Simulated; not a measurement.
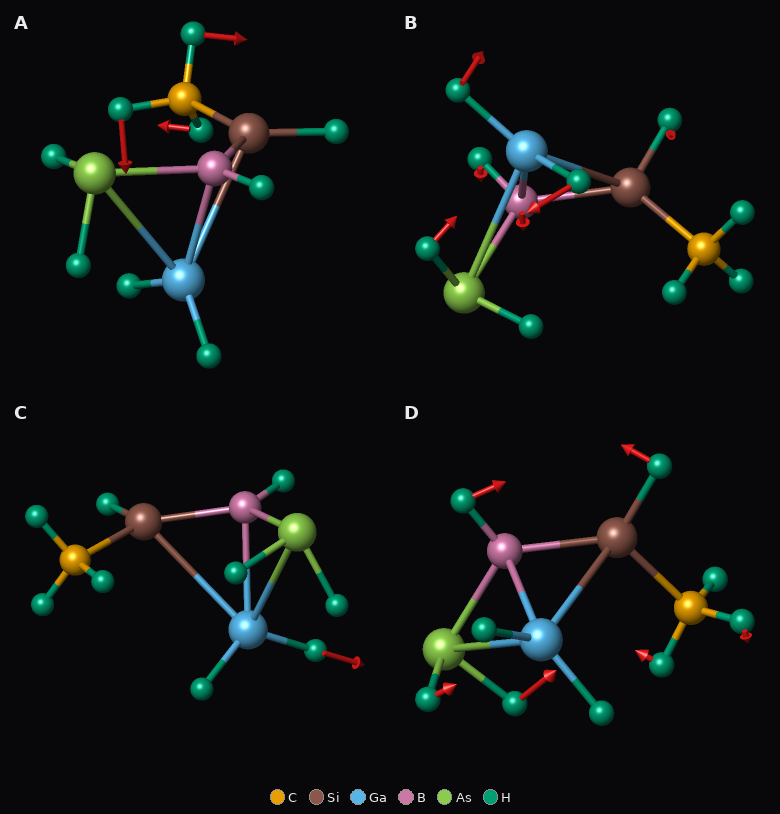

4 normal modes of one molecule or complex, as arrows. Harmonic vibrations computed with RKS PBE0-D4/def2-TZVP at a stationary point of the same level.

> Match the panels to the wavenumbers 320 cm⁻¹, 640 cm⁻¹, 1439 cm⁻¹, 1978 cm⁻¹.

A: 1439 cm⁻¹, H–C–H bending
B: 320 cm⁻¹
C: 1978 cm⁻¹, Ga–H stretching
D: 640 cm⁻¹, angle bending

Timing: the PBE0-D4/def2-TZVP vibrational analysis behind this took 3.5 min (wall time) on one NVIDIA H100 GPU, with 2 threads of AMD EPYC 7R13. Shared host and GPU; development build.
